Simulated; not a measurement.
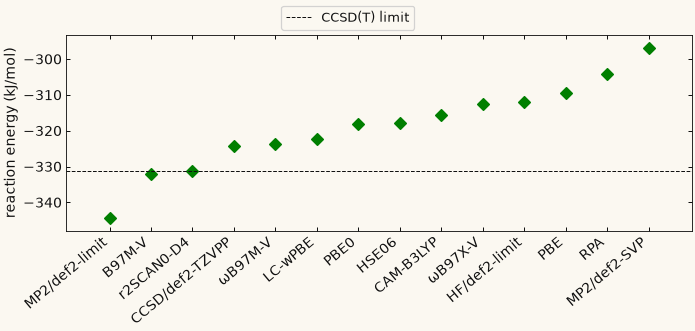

Electronic reaction energy of CH₄F₂OSi (FCO[SiH2]F) → CH₄F₂OSi (C[Si](O)(F)F) (SMILES in brackets) at several levels (functionals in def2-TZVPP unless a basis is named), isolated molecules at PBE0-D4 triple-zeta geometries, minima by their frequencies, no zero-point or thermal terms. The line is frozen-core CCSD(T) at the basis limit (MP2 extrapolated from triple and quadruple zeta, plus CCSD(T) less MP2 in a smaller set). RPA holds a correlation term that converges slowly with the basis, so part of the distance to the limit is basis error. No dispersion term is added to LC-wPBE, PBE0, HSE06, CAM-B3LYP and PBE. The distance of CCSD/def2-TZVPP and MP2/def2-SVP to the limit includes basis error. The limit lies 7.6 kJ/mol from CCSD(T)/def2-TZVPP, so the line itself is uncertain by a part of that.

Q: What range do the values span, the line included?

A: From −344.2 kJ/mol (MP2/def2-limit) to −297.0 kJ/mol (MP2/def2-SVP).

Q: Give the values.

A:
| level | kJ/mol | less CCSD(T) limit |
| --- | --- | --- |
| MP2/def2-limit | −344.2 | −13.1 |
| B97M-V | −332.1 | −0.9 |
| r2SCAN0-D4 | −331.2 | −0.1 |
| CCSD/def2-TZVPP | −324.2 | 7.0 |
| ωB97M-V | −323.7 | 7.4 |
| LC-wPBE | −322.3 | 8.9 |
| PBE0 | −318.0 | 13.1 |
| HSE06 | −317.8 | 13.4 |
| CAM-B3LYP | −315.6 | 15.5 |
| ωB97X-V | −312.5 | 18.7 |
| HF/def2-limit | −311.9 | 19.3 |
| PBE | −309.4 | 21.8 |
| RPA | −304.1 | 27.1 |
| MP2/def2-SVP | −297.0 | 34.1 |
| CCSD(T) limit | −331.1 | 0.0 |

Caveats: one conformer of each flexible molecule.
